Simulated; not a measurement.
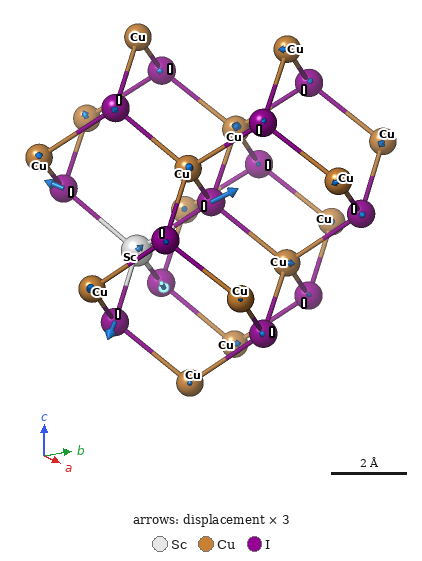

A relaxation of a defect cell of composition Sc2Cu30I32. The starting structure is drawn; blue arrows show the displacements, magnified 3 times.

A ball-and-stick model of the atoms within 5.8 Å of the atom that moves most (axes of the cell of the calculation (origin shifted)), seen slightly off an axis.

The atoms of the start lie slightly off their symmetric places, so part of the fall in energy undoes that.

Computed with DFT, PBEsol, PAW, plane waves. Settings: plane-wave cutoff 420 eV; k-point mesh 1 × 1 × 1; mesh shifted by (0.25, 0.25, 0.25); collinear spin; atoms relaxed in a fixed cell; force threshold 0.03 eV/Å; at most 80 steps.

### Which element moves most?

Iodine: up to 0.29 Å, against 0.14 Å for copper.

### What happened in the run?

An I atom moves most: 0.29 Å roughly along [1 1 1]. By element the largest moves are I 0.29 Å, Cu 0.14 Å, Sc 0.08 Å. The cell doesn't change. Near-neighbour distances that change, for instance: I–Sc 2.524 → 2.800 Å, I–Sc 2.580 → 2.801 Å, Cu–I 2.656 → 2.557 Å, Cu–I 2.631 → 2.560 Å. Bond angles that change, for instance: I–Cu–I 111.3° → 103.0°, Sc–I–Cu 111.9° → 104.4°, I–Cu–I 109.7° → 103.2°. The energy falls by 1.671 eV per cell of the calculation in 4 geometry steps. The largest force component goes from 1.5 to 0.023 eV/Å. The program noted that the starting moments weren't kept. The run took 20 s on 1 × NVIDIA GB200 with 8 threads of Arm Neoverse-V2, peak memory 2.8 GiB.
